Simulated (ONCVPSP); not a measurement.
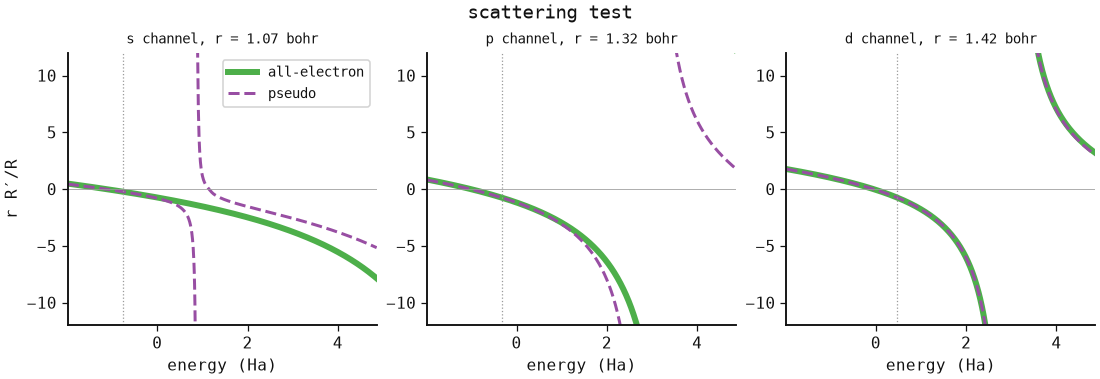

Logarithmic derivatives r R′/R at the test radius against energy, all-electron atom (solid) and pseudo-atom (dashed). Here R(r) is the radial function. The dotted line marks the reference energy of the channel.

Input of ONCVPSP 4.0.1:

```
# ATOM AND REFERENCE CONFIGURATION
# atsym  z   nc   nv     iexc    psfile
  Cl 17.00    3    2        4      upf
#
#   n    l    f
    1    0    2.00
    2    0    2.00
    2    1    6.00
    3    0    2.00
    3    1    5.00
#
# PSEUDOPOTENTIAL AND OPTIMIZATION
# lmax
    2
#
#   l,   rc,      ep,       ncon, nbas, qcut
    0    1.05    0.00    4    8    6.30
    1    1.30    0.00    4    8    5.30
    2    1.40    0.46    4    9    6.40
#
# LOCAL POTENTIAL
# lloc, lpopt,  rc(5),   dvloc0
    4    3    0.85    0.00
#
# VANDERBILT-KLEINMAN-BYLANDER PROJECTORs
# l, nproj, debl
    0    1    3.30
    1    1    3.10
    2    2    1.60
#
# MODEL CORE CHARGE
# icmod, fcfact, rcfact
    1    0.45    0.00
#
# LOG DERIVATIVE ANALYSIS
# epsh1, epsh2, depsh
   -2.00    5.00    0.02
#
# OUTPUT GRID
# rlmax, drl
    6.00    0.01
#
# TEST CONFIGURATIONS
# ncnf
    4
# nvcnf
#   n    l    f
    2
    3    0    2.00
    3    1    4.00
#
    2
    3    0    2.00
    3    1    3.00
#
    2
    3    0    2.00
    3    1    2.00
#
    2
    3    0    2.00
    3    1    1.00
#
```

Run as:
```bash
oncvpsp.x < Cl.dat > Cl.out
```

Functional and relativity: PBE, scalar-relativistic.

### At which energies does the logarithmic derivative pass through zero?

s: all-electron -1.1 Ha, pseudo -1.1 and 1.1 Ha; p: all-electron -1.0 Ha, pseudo -1.0 Ha; d: all-electron -0.1 Ha, pseudo -0.1 Ha.

### List the energies at which the logarithmic derivative diverges.

s: all-electron at no energy in the range, pseudo at 0.9 Ha; p: all-electron at 3.7 Ha, pseudo at 2.9 Ha; d: all-electron at 3.0 Ha, pseudo at 3.0 Ha.

Run time: the ONCVPSP run behind this took 1.9 s of wall time on one thread (processor not recorded).
